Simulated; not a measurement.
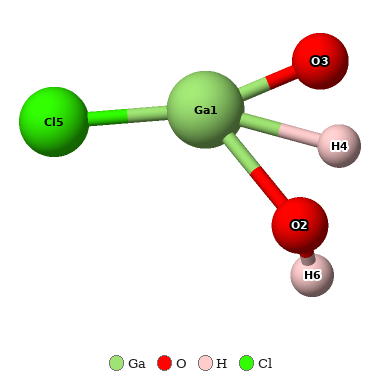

The system is the reacting system ClGaH₂O₂ (fragments ClGaH₂O₂ where the first distance is long, ClGaO + H₂O where the second is long); the picture shows the reference structure. 
- Coordinates scanned: (1) distance O2–H4 (bond that forms); (2) distance O3–H4 (bond that breaks).
- Relaxed at each point: all other coordinates.
- The scan uses a 7 × 7 grid.
- Points are written as (first, second).
- Energies: kJ/mol, counted from a guessed transition structure relaxed with its forming and breaking bonds held.
- The reference is spin-restricted, so regions where a bond is pulled apart into radicals lie too high.
- All numbers below come from RKS r2SCAN-D4/def2-SVP.

Its coordinates:

```xyz
6

Ga   -0.6300    0.4036   -0.5960
O     1.0979   -0.1564    0.6360
O    -0.4521   -1.2874   -0.8569
H     0.4970   -1.0759   -0.0243
Cl   -1.3868    2.3585   -0.7342
H     0.8740   -0.2425    1.5753
```

Range: distance O2–H4 (bond that forms) from 0.873 to 2.073 Å; distance O3–H4 (bond that breaks) from 0.873 to 2.373 Å.

Question: Predict the map.

Answer: The lowest grid point is at (2.073 Å, 1.033 Å), −167 kJ/mol from a guessed transition structure relaxed with its forming and breaking bonds held. It lies at the edge of the scanned range, so the true minimum may lie outside. Some other grid points that lie below all their computed neighbours, which need not make them true minima: (1.001 Å, 2.067 Å) (153 kJ/mol higher). The highest grid point, (0.873 Å, 0.873 Å), lies 798 kJ/mol above the lowest. On the interpolated surface the lowest path from the side where the first distance is long, (2.073 Å, 1.033 Å), to the side where the second distance is long, (1.001 Å, 2.067 Å), has its top at about (1.12 Å, 1.47 Å), about 160 kJ/mol above the start and 3.4 kJ/mol above the end.

```csv
"second ↓, first →",0.873,1.001,1.177,1.378,1.596,1.828,2.073
2.373,20,−12,42,136,220,280,319
2.067,24,−14,30,108,177,225,256
1.777,36,−13,13,68,117,149,167
1.504,70,−1,−6,17,38,50,49
1.253,156,43,−14,−38,−54,−68,−80
1.033,346,154,17,−64,−113,−145,−167
0.873,631,352,139,11,−63,−109,−138
```

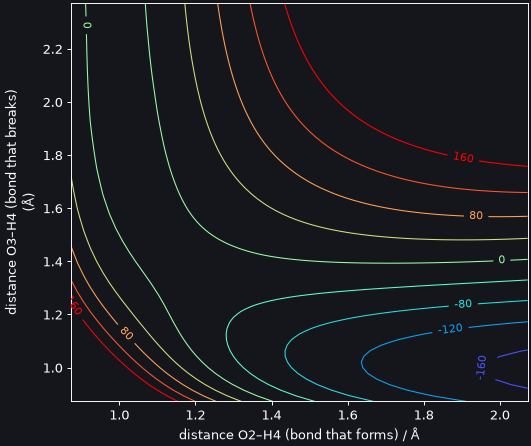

Drawn: contour lines labelled in kJ/mol (none above 160). Between grid points the surface is interpolated.

Time for the 49 points that were run: 20 min on 1 thread of Arm Neoverse V2 (shared host).
